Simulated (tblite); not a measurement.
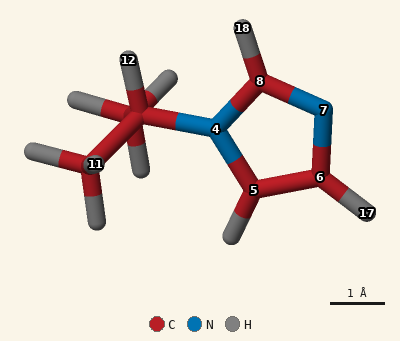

C₆H₁₀N₂, before the relaxation. Style: stick. Shown at a tilt.

Theory: GFN2-xTB geometry optimisation, gas phase (tblite 0.8.0).

```xyz
18

C    -1.4490   -1.2689    0.1420
C    -0.8620    0.1301    0.3303
C    -1.4191    1.1225   -0.6610
N     0.5980    0.1008    0.2884
C     1.3843   -0.2749   -0.7530
C     2.6719   -0.1370   -0.3107
N     2.6944    0.3047    0.9865
C     1.4367    0.4357    1.3323
H    -2.5401   -1.2423    0.2704
H    -1.2493   -1.6615   -0.8525
H    -1.0536   -1.9761    0.8712
H    -1.1324    0.4655    1.3485
H    -1.2197    0.8307   -1.6870
H    -0.9963    2.1220   -0.5124
H    -2.5184    1.2139   -0.5536
H     0.9806   -0.5883   -1.7001
H     3.5958   -0.3265   -0.8447
H     1.0696    0.7558    2.2939
```

Where does the relaxation end?

Over 25 geometry steps the energy falls by 1.53 kcal/mol. H10 moves most after the best rigid fit: 0.055 Å. By element the largest moves are H 0.055 Å, N 0.038 Å, C 0.031 Å. Among the contacts that change: N4–C8 1.380 → 1.354 Å, C3–H15 1.108 → 1.087 Å, C2–C3 1.509 → 1.529 Å, C2–N4 1.461 → 1.445 Å.

Final geometry:

```xyz
18

C    -1.4436   -1.2686    0.1391
C    -0.8721    0.1321    0.3599
C    -1.4151    1.1261   -0.6672
N     0.5720    0.1003    0.3162
C     1.3583   -0.2659   -0.7408
C     2.6485   -0.1371   -0.3157
N     2.6729    0.2970    0.9706
C     1.4232    0.4281    1.3164
H    -2.5238   -1.2516    0.2577
H    -1.2109   -1.6230   -0.8622
H    -1.0242   -1.9674    0.8598
H    -1.1418    0.4739    1.3668
H    -1.1839    0.7954   -1.6767
H    -0.9717    2.1078   -0.5152
H    -2.4943    1.2103   -0.5692
H     0.9541   -0.5791   -1.6810
H     3.5568   -0.3291   -0.8503
H     1.0870    0.7571    2.2800
```

After the run, drawn alike:

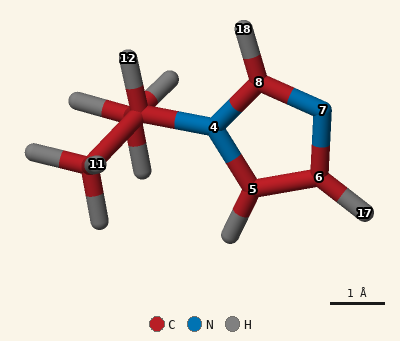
